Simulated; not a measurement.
**CdSe: single-point calculation**

The run: single-point calculation of CdSe (P6₃/mmc, 4 atoms in the cell). Method and program: DFT, r2SCAN, plane waves, PAW, no spin polarisation.

The structure was built on a prototype by a generator. The geometry comes from this level: r2SCAN. It belongs to a series of runs on one base structure; here: drawn settings.

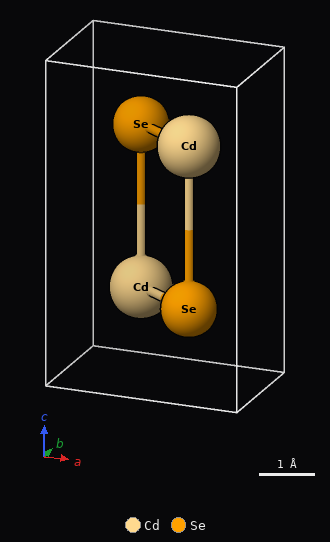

The structure as given in the input (ball-and-stick view of the cell of the calculation, seen slightly off an axis). An atom can appear more than once, as a periodic image. Near neighbours in the periodic cell (some may lie outside the picture): Cd has 5 Se at 2.66 to 3.00 Å; Se has 5 Cd at 2.66 to 3.00 Å.

### The input
```yaml
crystal:
  lattice:
    - [4.6022437423, 0.0, 0.0]
    - [-2.3011218711, 3.9856599953, 0.0]
    - [0.0, 0.0, 6.0016225389]
  atoms:
    - { symbol: Cd, position: [0.3333333333, 0.6666666667, 0.25] }
    - { symbol: Cd, position: [0.6666666667, 0.3333333333, 0.75] }
    - { symbol: Se, position: [0.6666666667, 0.3333333333, 0.25] }
    - { symbol: Se, position: [0.3333333333, 0.6666666667, 0.75] }
kpoints:
  mp_grid: { grid: [6, 6, 2] }
hamiltonian:
  xc: r2scan
scf:
  occupations: { method: fixed }
output:
  optics:
    e_range: [0, 30]
    de: 0.05
    sigma: 0.03
    scissors: 1.5
    scheme: gaussian
    bands: auto
    kdotp_interpolation: "off"
```

Run on 4 threads of Arm Neoverse N1, 24 GiB of memory available, shared host.

Launch command:
```bash
dft run input.yaml --threads 4 --pin off --max-ram 3686MiB --backend cpu --events-out ev --progress --plain --runs-dir out
```

### The program's output
```
Engine: dft, aarch64-unknown-linux-gnu
Pseudopotentials: kind: paw
Pseudopotential: Cd, paw, valence charge 20, recommended cutoff 500 eV (meta_gga), Cd.paw
Pseudopotential: Se, paw, valence charge 16, recommended cutoff 500 eV (meta_gga), Se.paw
Functional definition: r2SCAN
  parameter k0 = 0.174
  parameter k1 = 0.065
  parameter a1 = 4.9479
  exchange = r2scan_x(k0 = k0, k1 = k1, a1 = a1)
  correlation = r2scan_c
Crystal: 4 atoms, lattice volume = 110.088 Å³
Basis set: ecut = 500 eV, 2787 PW (Γ), exchange–correlation on 144×144×180 points (64 copies of the dense FFT grid, shifted against one another)
Bands: 44, of which v1, the nominal top of the filled ones, is band 36 counted from 1 (35 counted from 0)
Symmetry: 24 space group operations
Space group: P63/mmc (ITA 194), of the structure as read, at distance tolerance 4.8e-5 Å
k-points: 14 of 72
Non-local potential: Cd, projectors of the file, l = 0: 3, l = 1: 2, l = 2: 2, l = 3: 1
Non-local potential: Se, projectors of the file, l = 0: 2, l = 1: 2, l = 2: 3, l = 3: 1
PAW form: soft (Blöchl's): semilocal exchange-correlation on the pseudo side does not see the compensation charge
PAW frozen core: Cd, regenerated for the run's functional (the file was generated under x = pbe(κ = 0.804, μ = 0.2195149727645171), c = pbe(β = 0.06672455060314922))
PAW frozen core: Se, regenerated for the run's functional (the file was generated under x = pbe(κ = 0.804, μ = 0.2195149727645171), c = pbe(β = 0.06672455060314922))
PAW one-centre angular grid: Cd, 590 points (default); XC on 160 Gauss nodes
PAW one-centre angular grid: Se, 590 points (default); XC on 160 Gauss nodes
Initial density: superposition of atomic densities (neutral atoms: chi_scale 0, normalization atom), corrected by the library's trained network
Initial wavefunctions: pseudopotential atomic-orbital guess
Functional: x = r2scan, c = r2scan; τ floored in thin density (d = 2e-4 eV/Å³)
SCF iter   1: F=—  HF=-27495.257633 eV  |F-HF|=—  |Δ(HF+E_count)|=         —  Δρ=6.15e-3  dr2=3.61e-2  dr2_τ=3.24e-2  ethr=1.77e-3  ⟨swp⟩=4.7  Hψ=1867  notcnv=0  defer=84
preconditioner: auto → Resta (q_TF=auto, 2.542 Å⁻¹)  ε∞=3.8  [insulator: Δε(μ)=0.750 eV  Ē_g=12.748 eV  n_scr=22 (ndim 8)  ℏωp=21.2 eV  f_vac=0.181  ε∞_Penn≈3.8]
SCF iter   2: F=—  HF=-27495.270591 eV  |F-HF|=—  |Δ(HF+E_count)|=   1.30e-2  Δρ=3.38e-3  dr2=9.17e-3  dr2_τ=1.19e-3  ethr=5.02e-5  ⟨swp⟩=2.8  Hψ=1101  notcnv=0  defer=84
SCF iter   3: F=—  HF=-27495.272658 eV  |F-HF|=—  |Δ(HF+E_count)|=   2.07e-3  Δρ=1.06e-3  dr2=1.17e-3  dr2_τ=8.07e-5  ethr=1.27e-5  ⟨swp⟩=2.4  Hψ=841  notcnv=0  defer=84
SCF iter   4: F=—  HF=-27495.272978 eV  |F-HF|=—  |Δ(HF+E_count)|=   3.20e-4  Δρ=2.39e-4  dr2=5.85e-5  dr2_τ=2.90e-6  ethr=1.62e-6  ⟨swp⟩=2.0  Hψ=920  notcnv=0  defer=84
SCF iter   5: F=—  HF=-27495.273031 eV  |F-HF|=—  |Δ(HF+E_count)|=   5.33e-5  Δρ=6.36e-5  dr2=7.30e-6  dr2_τ=1.94e-7  ethr=8.12e-8  ⟨swp⟩=2.0  Hψ=820  notcnv=0  defer=56
SCF iter   6: F=—  HF=-27495.273024 eV  |F-HF|=—  |Δ(HF+E_count)|=   7.17e-6  Δρ=2.25e-5  dr2=6.67e-7  dr2_τ=1.60e-8  ethr=1.01e-8  ⟨swp⟩=2.0  Hψ=785  notcnv=0  defer=48
SCF iter   7: F=—  HF=-27495.273031 eV  |F-HF|=—  |Δ(HF+E_count)|=   6.77e-6  Δρ=6.51e-6  dr2=4.86e-8  dr2_τ=2.77e-9  ethr=9.26e-10  ⟨swp⟩=2.0  Hψ=820  notcnv=0  defer=48
SCF iter   8: F=—  HF=-27495.273031 eV  |F-HF|=—  |Δ(HF+E_count)|=   3.76e-8  Δρ=1.19e-6  dr2=1.26e-9  dr2_τ=8.36e-11  ethr=6.75e-11  ⟨swp⟩=2.0  Hψ=820  notcnv=0  defer=48
SCF iter   9: F=—  HF=-27495.273031 eV  |F-HF|=—  |Δ(HF+E_count)|=   1.83e-9  Δρ=1.77e-7  dr2=3.88e-11  dr2_τ=2.30e-12  ethr=1.74e-12  ⟨swp⟩=2.9  Hψ=1040  notcnv=0  defer=48
SCF iter  10: F=-27495.273031 eV  HF=-27495.273031 eV  |F-HF|=7.28e-12  |Δ(HF+E_count)|=  5.46e-11  Δρ=3.61e-8  dr2=1.29e-12  dr2_τ=4.66e-14  ethr=1.00e-12  ⟨swp⟩=9.1  Hψ=2428  notcnv=0
SCF 1 converged in 10 iterations: F = -27495.273031 eV  dr2 = 1.29e-12
  greatest PAW one-centre occupation: 1.002 electrons in one spin orbital (limit 2), on the Cd atom at site 1 (counted from 0), in its partial waves of l = 1
```

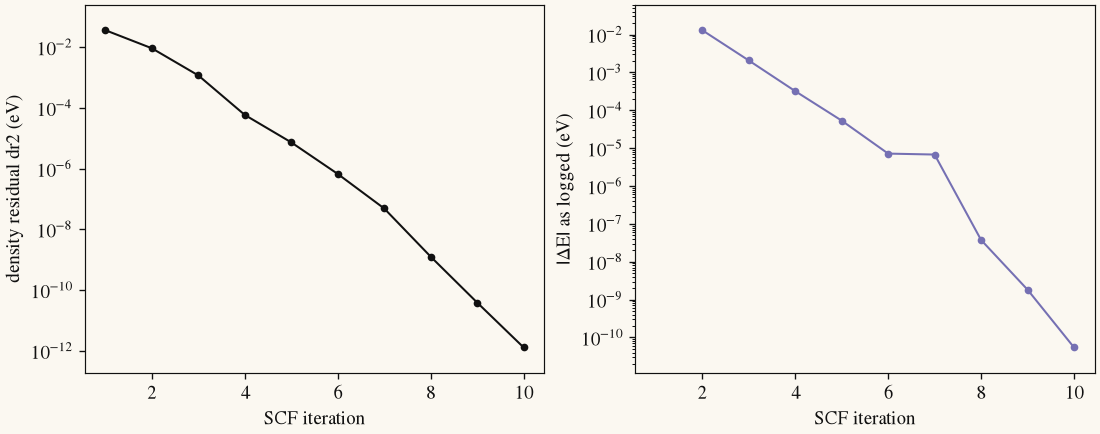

Convergence of the self-consistent field: density residual dr2 and size of the energy change against the SCF iteration. The residual falls at every step.

```
NSCF: frozen V_eff on 14 k-points
WARN: output.optics: on 2 of the rows wanted, those up to 39.647 eV, the energy-loss function is not bounded in the bands left out, and is left empty along some axis. In full: what the bands over the 153 summed would add to eps1, eps2 and the energy-loss function is held between a lower and an upper bound (8 Lanczos steps). eps1, eps2 and their loss function (loss_summed_bands) are given on every row as the summed bands alone make them. Along an axis, on a row where the two bounds hold the loss function to about 1 % of the greater of itself and 0.5 % of |1/eps|, its cell (loss_completed) is given, with the completed eps1 and eps2 that it is formed of (a cell that is left empty reads nan in the table and null in the record). The two bounds hold it so along every axis on 599 of the 601 rows up to 30.000 eV; on the other 2, the lowest at 2.950 eV, those cells are left empty along some axis; the steps ended with no row wanted left that a further step could bound, as where the summed bands' own error is too great, or, of a sum inside the cells of its k-points, where these part, or are assumed to part, too far in what the bands left out add (a denser output.optics.nscf_kmesh narrows that). The run works to bound the rows up to 39.647 eV and no higher ones: a peak of the loss function over that energy may be left empty with no warning. To have the run work for it, set output.optics.bands.spectra_wanted_up_to to a higher energy. perfect_screening_sum, loss_f_sum_n_eff and, beside carriers, perfect_screening_limit are those of loss_summed_bands: over the bounded function the two sums would run over rows that are not all bounded, and lack what the bands left out lay past the top of the energy grid. Bounded is said of the bands left out alone, which are those that the basis at basis.ecutwfc holds: it says nothing of that cutoff, of the k-point mesh, of what the sum inside its cells errs by (eps2_relative_error), of the factors of all_electron_strengths, nor of how far the SCF is converged
SCF converged after 10 iterations
Free energy (F): -27495.273031 eV
Harris-Foulkes:  -27495.273031 eV  (|F-HF|=7.28e-12)
Internal energy: -27495.273031 eV  (E = F + TS)
E sigma→0 (E₀):  -27495.273031 eV
Fermi energy:    7.595956 eV
--- Per-component energies (eV) ---
  E_band       = -1832.106803
  E_kinetic    = 1248.807166
  E_local      = -12599.082347  (includes V_loc(G=0)·N_el)
  E_nonlocal   = -1120.819545
  E_hartree    = 6003.665546
  E_xc         = -533.126162
  E_vxc        = -702.632761  (∫ρ·V_xc dr)
  E_paw        = -12063.405008  (= ΣΔE_a)
  E_vpaw       = -710.439878  (= ΣTr[D̂ρ^β])
  E_aug_tail   = -0.000404  (compensation charges beyond the density's cutoff)
  E_vtau       = 44.729929  (kinetic-family band-sum trace: ∫τ·v_τ [+ j·A + Jᵃ·Aᵃ] dr)
  E_ewald      = -8426.653194
  E_core_change = -4.659082  (= ΣΔE_core)
  E_smearing   = -0.000000  (= −TS)
  E_closure    = 0.000000  (closes the sum)
  Σ components = -27495.273031   (vs F -27495.273031, Δ=0.00e0)
--- Band table (eV; the first three rows and the last of 14) ---
  k-point 0: bands = ["-97.0284", "-97.0283", "-57.1930", "-57.1930", "-57.1928", "-57.1928", "-57.1882", "-57.1875", "-39.7314", "-39.7314", "-39.7313", "-39.7313", "-39.6874", "-39.6874", "-39.6870", "-39.6870", "-39.6784", "-39.6784", "-5.4645", "-4.8269", "-0.7557", "-0.7557", "-0.7462", "-0.7462", "-0.4707", "-0.4707", "-0.4571", "-0.3265", "-0.3265", "0.2000", "3.9008", "6.2497", "6.2497", "7.2630", "7.2630", "7.3863", "8.3116", "8.5467", "13.1356", "13.1356", "14.7238", "14.7238", "15.9664", "16.8292"]
  k-point 1: bands = ["-97.0284", "-97.0284", "-57.1929", "-57.1929", "-57.1929", "-57.1929", "-57.1878", "-57.1878", "-39.7314", "-39.7314", "-39.7314", "-39.7314", "-39.6872", "-39.6872", "-39.6872", "-39.6872", "-39.6784", "-39.6784", "-5.1026", "-5.1026", "-0.7758", "-0.7758", "-0.7758", "-0.7758", "-0.4281", "-0.4281", "-0.3776", "-0.3776", "-0.3776", "-0.3776", "5.2889", "5.2889", "6.7771", "6.7771", "6.7771", "6.7771", "10.3045", "10.3045", "13.3346", "13.3346", "13.3346", "13.3346", "13.9916", "13.9916"]
  k-point 2: bands = ["-97.0284", "-97.0283", "-57.1930", "-57.1930", "-57.1928", "-57.1928", "-57.1882", "-57.1875", "-39.7314", "-39.7314", "-39.7314", "-39.7313", "-39.6874", "-39.6873", "-39.6871", "-39.6870", "-39.6784", "-39.6784", "-5.3784", "-4.8111", "-0.7163", "-0.7162", "-0.7008", "-0.6992", "-0.4818", "-0.4805", "-0.4396", "-0.3533", "-0.3206", "0.1819", "4.1229", "5.1871", "5.9064", "6.0525", "7.0737", "7.2067", "9.3386", "9.8281", "12.6179", "13.8149", "14.5121", "15.3973", "15.4022", "16.3738"]
  k-point 13: bands = ["-97.0283", "-97.0283", "-57.1930", "-57.1930", "-57.1929", "-57.1929", "-57.1878", "-57.1878", "-39.7315", "-39.7315", "-39.7314", "-39.7314", "-39.6872", "-39.6872", "-39.6872", "-39.6872", "-39.6783", "-39.6783", "-4.8447", "-4.8447", "-0.6550", "-0.6550", "-0.5555", "-0.5555", "-0.4617", "-0.4617", "-0.4240", "-0.4240", "-0.1182", "-0.1182", "3.1663", "3.1663", "4.8710", "4.8710", "7.5960", "7.5960", "12.4241", "12.4241", "13.2776", "13.2776", "14.3267", "14.3267", "15.1325", "15.1325"]
```

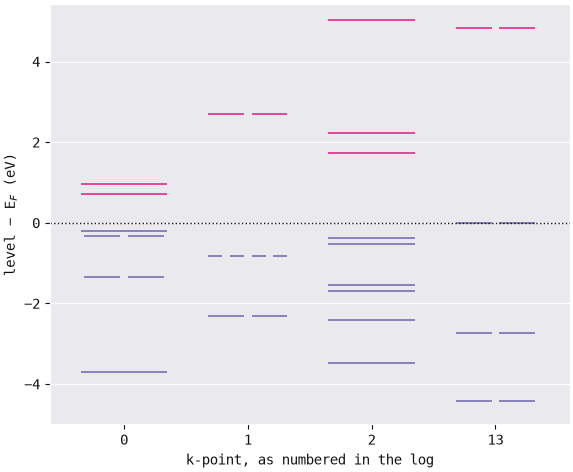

Kohn–Sham levels near the Fermi level (dotted) at the few k-points that the log prints; levels within 0.02 eV of each other stand side by side. Among these points the highest filled and lowest empty levels are 0.72 eV apart, which is the gap on the mesh.

### Key numbers

| quantity | value |
| --- | --- |
| outcome | converged |
| space group (tolerance 0.01 Å) | P6₃/mmc (194) |
| electrons treated | 72 |
| free energy | −27495.2730 eV |
| Fermi energy | 7.596 eV |
| gap on the k-point mesh | 0.72 eV |
| wall time | 35 s (CPU time 2.2 min) |
| peak memory | 0.89 GiB |

### Notes

Settings chosen away from the usual ones: drawn settings.
